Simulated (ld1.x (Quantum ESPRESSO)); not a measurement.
**Pseudopotential generation for iodine: PAW, PBE**

Task: generate the file, and judge it by its errors in other configurations, its logarithmic derivatives, its ghosts and its cutoff.

Program: ld1.x (Quantum ESPRESSO) 7.5. Reference atom: PBE, scalar-relativistic, spherical and spin-unpolarised. All values are calculated.

### 1 Starting point

Typed settings, in words:

```json
{
 "element": "iodine (I, Z = 53)",
 "type": "PAW",
 "frozen core": "[Ar] 3d10",
 "valence charge": "25",
 "reference configuration": "4s2 4p6 4d10 5s2 5p5",
 "partial waves": "4s (bound): rcut 0.95, rcutus 1.05 bohr; 5s (bound): rcut 0.95, rcutus 1.05 bohr; 4p (bound): rcut 1.10, rcutus 1.20 bohr; 5p (bound): rcut 1.10, rcutus 1.20 bohr; 4d (bound): rcut 1.35, rcutus 1.45 bohr; 4d channel at -3.2 Ry: rcut 1.35, rcutus 1.45 bohr",
 "local potential": "all-electron potential smoothed inside 1.15 bohr (lloc = -1)",
 "core correction": "a·sin(br)/r model core, default radius (core density twice the valence density)",
 "augmentation charge": "PSQ, inside the norm-conserving radii"
}
```

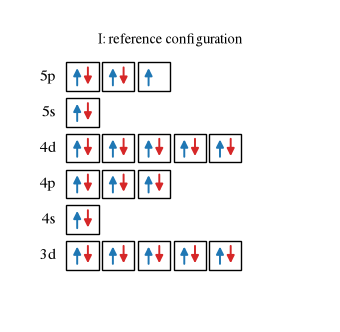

The outer shells as boxes. The arrows follow Hund's rule for the drawing; the calculation itself is spin-unpolarised.

An earlier all-electron run gives the scale for the radii.

All-electron outer shells of the reference configuration (PBE, scalar-relativistic, ld1.x):

```
shell  level (eV)  outermost node (bohr)  outermost maximum (bohr)
   3p     -859.35                   0.13                      0.28
   3d     -605.97                      –                      0.23
   4s     -180.60                   0.37                      0.68
   4p     -127.57                   0.37                      0.72
   4d      -50.28                   0.35                      0.78
   5s      -17.41                   0.88                      1.70
   5p       -7.09                   0.96                      2.02
```

### 2 Generating the potential

The input, I.in:

```
 &input
   title='I', zed=53., rel=1, dft='PBE', iswitch=3,
   config='[Kr] 4d10 5s2 5p5',
   nld=3, rlderiv=1.60, eminld=-15.0, emaxld=5.0, deld=0.04
 /
 &inputp
   pseudotype=3, lpaw=.true., tm=.true., lloc=-1, rcloc=1.15,
   nlcc=.true.,
   which_augfun='PSQ', rmatch_augfun_nc=.true.,
   file_pseudopw='I.UPF', file_wfcaegen='ae.wfc', file_wfcncgen='nc.wfc', file_beta='beta', file_chi='chi', file_wfcusgen='us.wfc'
 /
6
4S  1  0   2.00   0.00  0.95  1.05  0.0
5S  2  0   2.00   0.00  0.95  1.05  0.0
4P  2  1   6.00   0.00  1.10  1.20  0.0
5P  3  1   5.00   0.00  1.10  1.20  0.0
4D  3  2  10.00   0.00  1.35  1.45  0.0
4D  3  2   0.00  -3.20  1.35  1.45  0.0
 &test
   configts(1)='4s2 4p6 4d10 5s2 5p5'
 /
```

On the command line:

```sh
$ ld1.x < I.in > I.out
```

The output, I.out (without the banner and most projector matrices):

```text
     Program LD1 v.7.5
     --------------------------- All-electron run ----------------------------

     I
     scalar relativistic calculation

     atomic number is 53.00
     dft =PBE   lsd =0 sic =0 latt =0  beta=0.20 tr2=1.0E-14
     Exchange-correlation= PBE
                           (   1   4   3   4   0   0   0)
     mesh =1247 r(mesh) =  99.95380 a.u. xmin = -7.00 dx = 0.01250
     1 Ry =  13.60569312 eV, c = 137.03599908

     n l     nl                  e(Ry)          e(Ha)          e(eV)
     1 0     1S 1( 2.00)     -2424.3583     -1212.1792    -32985.0753
     2 0     2S 1( 2.00)      -374.5694      -187.2847     -5096.2757
     2 1     2P 1( 6.00)      -336.1798      -168.0899     -4573.9590
     3 0     3S 1( 2.00)       -75.5998       -37.7999     -1028.5883
     3 1     3P 1( 6.00)       -63.1611       -31.5805      -859.3504
     4 0     4S 1( 2.00)       -13.2735        -6.6367      -180.5947
     4 1     4P 1( 6.00)        -9.3762        -4.6881      -127.5694
     3 2     3D 1(10.00)       -44.5378       -22.2689      -605.9680
     4 2     4D 1(10.00)        -3.6954        -1.8477       -50.2791
     5 0     5S 1( 2.00)        -1.2794        -0.6397       -17.4072
     5 1     5P 1( 5.00)        -0.5208        -0.2604        -7.0858

     final scf error:  6.9E-15 reached in  24 iterations

     Etot =  -14232.800439 Ry,   -7116.400219 Ha, -193647.115053 eV

     Ekin =   14939.887313 Ry,    7469.943657 Ha,  203267.522078 eV
     Encl =  -34438.631382 Ry,  -17219.315691 Ha, -468561.450163 eV
     Eh   =    5627.968328 Ry,    2813.984164 Ha,   76572.409982 eV
     Exc  =    -362.024698 Ry,    -181.012349 Ha,   -4925.596949 eV

     normalization and overlap integrals

     s(1S/1S) =  1.000000  <r> =   0.0272  <r2> =    0.0010  r(max) =   0.0175
     s(2S/2S) =  1.000000  <r> =   0.1172  <r2> =    0.0162  r(max) =   0.0995
     s(2P/2P) =  1.000000  <r> =   0.1025  <r2> =    0.0128  r(max) =   0.0794
     s(3S/3S) =  1.000000  <r> =   0.3141  <r2> =    0.1127  r(max) =   0.2843
     s(3P/3P) =  1.000000  <r> =   0.3121  <r2> =    0.1130  r(max) =   0.2807
     s(4S/4S) =  1.000000  <r> =   0.7400  <r2> =    0.6185  r(max) =   0.6820
     s(4P/4P) =  1.000000  <r> =   0.7920  <r2> =    0.7147  r(max) =   0.7169
     s(3D/3D) =  1.000000  <r> =   0.2886  <r2> =    0.0986  r(max) =   0.2327
     s(4D/4D) =  1.000000  <r> =   0.9213  <r2> =    0.9944  r(max) =   0.7825
     s(5S/5S) =  1.000000  <r> =   1.9657  <r2> =    4.3827  r(max) =   1.6984
     s(5P/5P) =  1.000000  <r> =   2.4752  <r2> =    7.0926  r(max) =   2.0233

     ------------------------ End of All-electron run ------------------------

     --------------------- Generating PAW atomic setup --------------------

      Generating local potential from pseudized AE potential:
      Matching radius rcloc =   1.1500

      Local pseudo, rcloc= 1.138 Estimated cut-off energy=    19.26 Ry

      Computing core charge for nlcc:

       r > 0.48 : true rho core
       r < 0.48 : rho core = a sin(br)/r    a=  77.24  b=   5.61

      Integrated core pseudo-charge :   8.46
      Wfc-us  4S rcutus= 1.056  Estimated cut-off energy=    48.04 Ry
      Wfc-us  5S rcutus= 1.056  Estimated cut-off energy=    93.11 Ry
      Wfc-us  4P rcutus= 1.197  Estimated cut-off energy=    59.51 Ry
      Wfc-us  5P rcutus= 1.197  Estimated cut-off energy=   109.14 Ry
      Wfc-us  4D rcutus= 1.462  Estimated cut-off energy=    56.54 Ry
      Wfc-us  4D rcutus= 1.462  Estimated cut-off energy=    62.12 Ry

     Required augmentation: PSQ   radius:    1.450000

     Q pseudized with Bessel functions
     Expected ecutrho=     397.8730 due to l1=  0   l2=  2

     Estimated PAW energy = -902.970298 Ryd

     The PAW screened D coefficients
    29.56183    11.15635     0.00000     0.00000     0.00000     0.00000
    11.15635     4.30685     0.00000     0.00000     0.00000     0.00000
     0.00000     0.00000     3.03095     3.11155     0.00000     0.00000
     0.00000     0.00000     3.11155     1.28758     0.00000     0.00000
     0.00000     0.00000     0.00000     0.00000    -2.16384    -1.12323
     0.00000     0.00000     0.00000     0.00000    -1.12323    -0.58226

     The PAW descreened D coefficients (US)
    -1.08810    -1.32344     0.00000     0.00000     0.00000     0.00000
    -1.32344    -0.62941     0.00000     0.00000     0.00000     0.00000
     0.00000     0.00000     1.73279    -2.27926     0.00000     0.00000
     0.00000     0.00000    -2.27926    -2.68276     0.00000     0.00000
     0.00000     0.00000     0.00000     0.00000     9.66233    19.12511
     0.00000     0.00000     0.00000     0.00000    19.12511     3.29815

     ------------------- End of pseudopotential generation -------------------

     [... the all-electron block is printed once more ...]


     Computing logarithmic derivative in   1.60557
     Computing logarithmic derivative in   1.60557
     Computing the partial wave expansion
     R is outside the sphere for l=    0 j= 0.00
     R is outside the sphere for l=    0 j= 0.00
     R is outside the sphere for l=    1 j= 0.00
     R is outside the sphere for l=    1 j= 0.00
     R is outside the sphere for l=    2 j= 0.00
     R is outside the sphere for l=    2 j= 0.00

     ---------------------- Testing the pseudopotential ----------------------

     I
     scalar relativistic calculation

     atomic number is 53.00   valence charge is 25.00
     dft = SLA  PW   PBX  PBC   lsd =0 sic =0 latt =0  beta=0.20 tr2=1.0E-14
     mesh =1247 r(mesh) =  99.95380 xmin = -7.00 dx = 0.01250

     n l     nl             e AE (Ry)        e PS (Ry)    De AE-PS (Ry)
     1 0     4S   1( 2.00)      -13.27346      -13.27276       -0.00071
     2 1     4P   1( 6.00)       -9.37618       -9.37554       -0.00064
     3 2     4D   1(10.00)       -3.69545       -3.69494       -0.00051
     2 0     5S   1( 2.00)       -1.27940       -1.27930       -0.00010
     3 1     5P   1( 5.00)       -0.52079       -0.52074       -0.00005

     eps = 6.1E-15  iter = 17

     Etot =  -14232.800439 Ry,   -7116.400219 Ha, -193647.115053 eV
     Etotps =  -902.970071 Ry,    -451.485035 Ha,  -12285.533684 eV

     Ekin =     762.105466 Ry,     381.052733 Ha,   10368.973104 eV
     Encl =   -1788.579563 Ry,    -894.289781 Ha,  -24334.864657 eV
     Ehrt =     485.530972 Ry,     242.765486 Ha,    6605.985410 eV
     Ecxc =    -362.026947 Ry,    -181.013473 Ha,   -4925.627541 eV
     (Ecc =     -32.387279 Ry,     -16.193640 Ha,    -440.651383 eV)

     ---------------------- End of pseudopotential test ----------------------
```

Wall time 1.2 s (1 thread of Neoverse-V1, shared host). This counts the later configuration tests of the new file too.

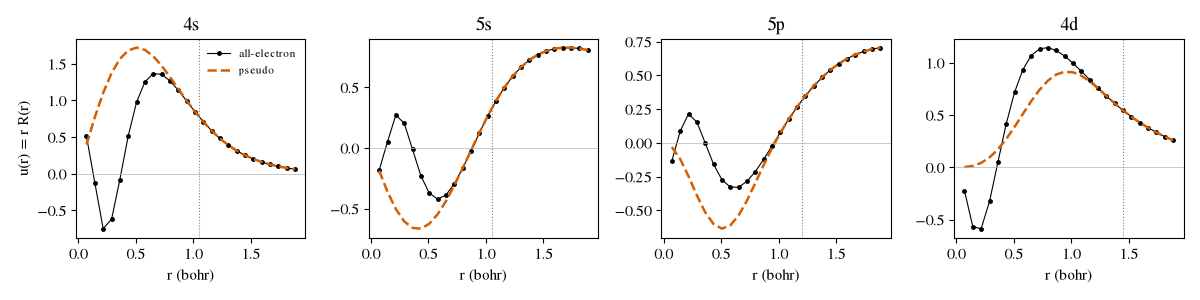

All-electron and pseudo partial waves (4s, 5s, 5p, 4d), with the matching radii dotted. The curves join 26 sampled radii, too few to resolve the innermost nodes.

### 3 Configuration tests

The input, I.test.in:

```
 &input
   title='I', zed=53., rel=1, dft='PBE', iswitch=2,
   config='[Kr] 4d10 5s2 5p5'
 /
 &test
   file_pseudo='I.UPF', nconf=8,
   configts(1)='4s2 4p6 4d10 5s2 5p5',
   configts(2)='4s2 4p6 4d10 5s2 5p4',
   configts(3)='4s2 4p6 4d10 5s2 5p3',
   configts(4)='4s2 4p6 4d10 5s2 5p2',
   configts(5)='4s2 4p6 4d9 5s2 5p6',
   configts(6)='4s2 4p5 4d10 5s2 5p5',
   configts(7)='4s2 4p6 4d9 5s2 5p5',
   configts(8)='4s2 4p6 4d10 5s1 5p5'
 /
```

On the command line:

```sh
$ ld1.x < I.test.in > I.test.out
```

I.test.out, the pseudopotential blocks:

```text
     ---------------------- Testing the pseudopotential ----------------------

     I
     scalar relativistic calculation

     atomic number is 53.00   valence charge is 25.00
     dft =SLA  PW   PBX  PBC   lsd =0 sic =0 latt =0  beta=0.20 tr2=1.0E-14
     mesh =1247 r(mesh) =  99.95380 xmin = -7.00 dx = 0.01250

     n l     nl             e AE (Ry)        e PS (Ry)    De AE-PS (Ry)
     1 0     4S   1( 2.00)      -13.27346      -13.27276       -0.00071
     2 1     4P   1( 6.00)       -9.37618       -9.37554       -0.00064
     3 2     4D   1(10.00)       -3.69545       -3.69494       -0.00051
     2 0     5S   1( 2.00)       -1.27940       -1.27930       -0.00010
     3 1     5P   1( 5.00)       -0.52079       -0.52074       -0.00005

     eps = 3.0E-15  iter = 17

     Etot =  -14232.800439 Ry,   -7116.400219 Ha, -193647.115053 eV
     Etotps =  -902.970070 Ry,    -451.485035 Ha,  -12285.533676 eV

     Ekin =     762.105467 Ry,     381.052734 Ha,   10368.973118 eV
     Encl =   -1788.579563 Ry,    -894.289781 Ha,  -24334.864658 eV
     Ehrt =     485.530972 Ry,     242.765486 Ha,    6605.985406 eV
     Ecxc =    -362.026947 Ry,    -181.013473 Ha,   -4925.627541 eV
     (Ecc =     -32.387279 Ry,     -16.193640 Ha,    -440.651383 eV)

     ---------------------- End of pseudopotential test ----------------------
```

7 tests gave no usable energy difference (4s2 4p6 4d10 5s2 5p4; 4s2 4p6 4d10 5s2 5p3; 4s2 4p6 4d10 5s2 5p2; 4s2 4p6 4d9 5s2 5p6; others); the test run stopped with "negative rho".

### 4 Scattering by logarithmic derivatives

Taken from the files of the generation run. The phase is arctan(r·u′/u) with u = r·R, unwrapped, with energies in Ry. A pole is an energy at which the radial function vanishes at the test radius. The pseudo phase is shifted by a multiple of π to meet the all-electron one at the reference energy. Levels narrower than the energy grid can be missing from the poles. Left out: p, where the overlap operator is not positive , so their phases aren't trusted. The last column is the largest difference on the grid between −1 and +1 Ry.

```tsv
channel	radius (bohr)	reference (Ry)	poles AE	poles PS	window around the reference with phases within 0.05 rad (Ry)	largest difference near zero (rad)
s	1.61	-1.28	-13.11	-13.11	the whole range	0.002
d	1.61	-3.70	-2.93	-2.93	the whole range	0.001
```

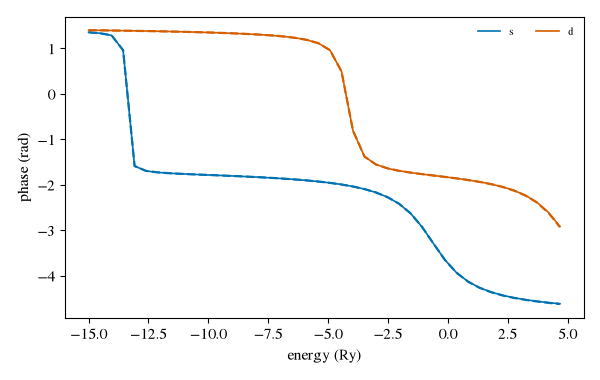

Phases by channel: all-electron solid, pseudo dashed.

### 5 Cutoff and ghost test in a Bessel basis

This step uses the generator's waves and projectors in a separate script. Basis: spherical Bessel functions vanishing at 20 bohr, q² up to the cutoff; potential fixed at the reference.

No cutoffs are read. The overlap operator is not positive in p (lowest eigenvalue -0.018), so the test is not defined there. The ghost test is not conclusive.

### 6 Summary of results

```
                                                quantity                        value
                                                 cutoffs               not determined
                                            bound ghosts               not determined
                                     configuration tests  no usable energy difference
largest phase difference near zero energy, channels read                    0.002 rad
         lowest eigenvalue of the overlap (Bessel basis)                   -0.018 (p)
               density cutoff estimated by the generator                       398 Ry
```

The overlap operator is not positive definite in p, so a plane-wave run would break down once the basis is large enough. The test run broke off, so later configurations gave nothing; no test gave an energy difference. No cutoffs are read. Ghosts could not be judged. Near zero energy the phases of the channels with partial waves that could be evaluated agree within 0.002 rad. All of this concerns the isolated atom, not yet a solid.
